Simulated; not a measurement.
```xyz
6
charge 0, multiplicity 1
O    -0.6488   -2.0918    0.5221
C    -0.4491   -0.9870    0.1589
Si    0.4348    0.6200   -0.0065
S    -1.4180    0.1563   -0.9356
H     1.6434    0.7181   -0.8555
H     0.4378    1.5843    1.1165
```

Describe the molecule in this file.

The molecule is CH₂OSSi. This geometry has Cs symmetry.

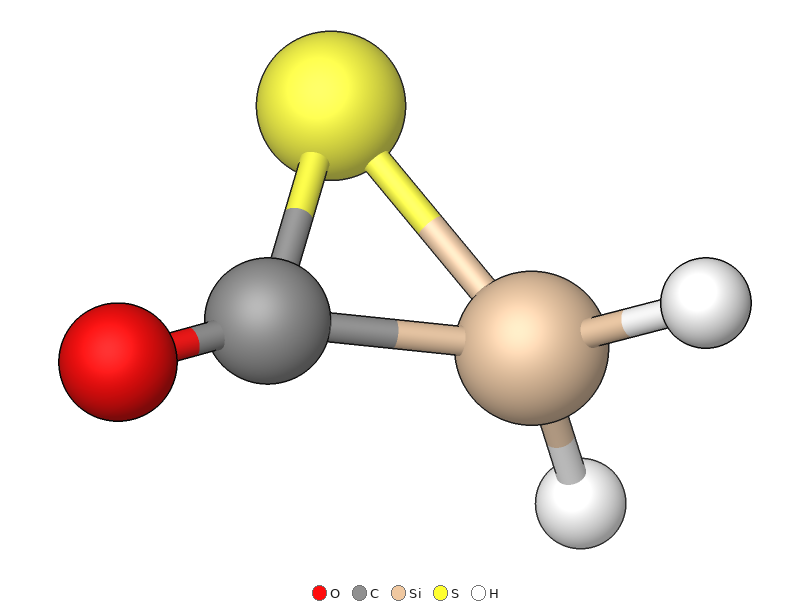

(Drawn from a calculation with the program.)

Timing: the wB97M-V/def2-TZVPP run behind this (6 atoms in its input) needed 7 s of wall time on 2 threads of AMD EPYC 7R43. The host was shared with other jobs. The program was a development build.
